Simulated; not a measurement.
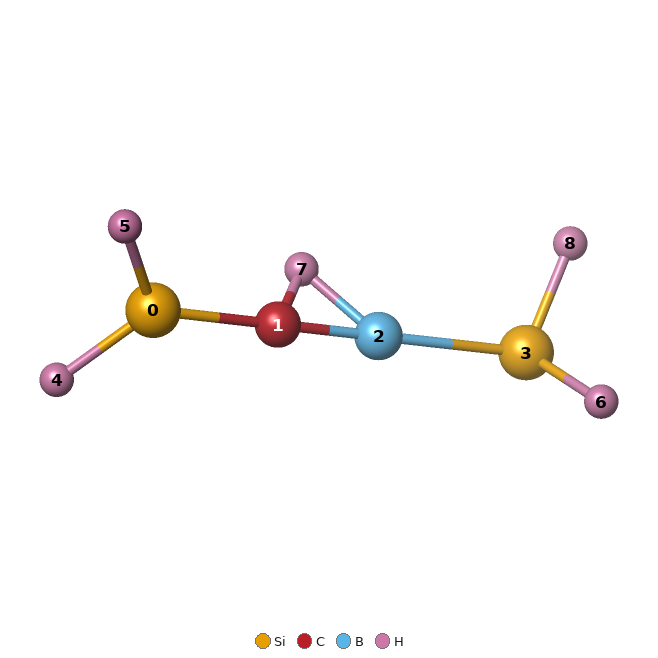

The picture shows the input geometry. Atoms are numbered from 0, in the order of the input.

The calculation was set up as follows.

```yaml
crystal:
  periodic: [false, false, false]
  atoms:
    - {symbol: Si, position_ang: [2.444647, 1.179756, -0.322915]}
    - {symbol: C, position_ang: [0.948962, 0.447452, -0.118401]}
    - {symbol: B, position_ang: [-0.258901, -0.142840, 0.046695]}
    - {symbol: Si, position_ang: [-2.028748, -0.985254, 0.272739]}
    - {symbol: H, position_ang: [3.708483, 0.447647, -0.574872]}
    - {symbol: H, position_ang: [2.674211, 2.643230, -0.275210]}
    - {symbol: H, position_ang: [-2.841654, -0.742547, -0.949541]}
    - {symbol: H, position_ang: [0.564434, 0.343653, 0.863925]}
    - {symbol: H, position_ang: [-2.735942, -0.394884, 1.440185]}
basis:
  gaussian: {orbitals: def2-SVP}
hamiltonian: {xc: pbe, dispersion: d4}
relax: {f_tol: 0.03, max_steps: 250}
```

Command:

```sh
dft run in.yaml --threads 2 --pin off --events-out ev --progress --plain --max-ram 4352MiB
```

Result (its end):

```
mean field -17530.81106020 eV, -644.2454236519 hartree, gradient 1.3e-5 eV, S^2 0.000000; 1 other end points of the search recorded, 0 dependent functions left out
the calculation of the forces begins
reference -17530.81109641 eV, -644.2454249827 hartree; 22, 22 occupied and 67, 67 virtual orbitals, 994 factors
Total energy: -17531.02925029 eV, -644.2534419897 hartree
Atom 0 at     1.252021     0.327048    -0.200970 Å, force     0.001008    -0.000212     0.000646 eV/Å
Atom 1 at     0.662747     1.570693     1.107146 Å, force    -0.005821    -0.001471     0.001059 eV/Å
Atom 2 at    -0.558213     0.940861     0.839521 Å, force     0.002711    -0.001573    -0.000384 eV/Å
Atom 3 at    -1.015160    -0.489426    -0.361442 Å, force    -0.000544     0.000759     0.002463 eV/Å
Atom 4 at     2.200436    -0.732438     0.292808 Å, force     0.001786     0.001214    -0.001044 eV/Å
Atom 5 at     1.735827     0.926247    -1.494255 Å, force    -0.000340    -0.002183    -0.000662 eV/Å
Atom 6 at    -1.753197    -0.205636    -1.634383 Å, force     0.001825     0.002461     0.000272 eV/Å
Atom 7 at     1.225389     2.325197     1.663987 Å, force     0.000738     0.001645    -0.001372 eV/Å
Atom 8 at    -1.274358    -1.866333     0.170193 Å, force    -0.001365    -0.000641    -0.000979 eV/Å
Dipole moment:     0.019447    -0.078687    -0.077769 e Å
```

The calculation behind this (9 atoms in its input) took 48 s of wall time on 2 threads of Arm Neoverse V2. The host was shared, so the time is rough. The program was a development build.
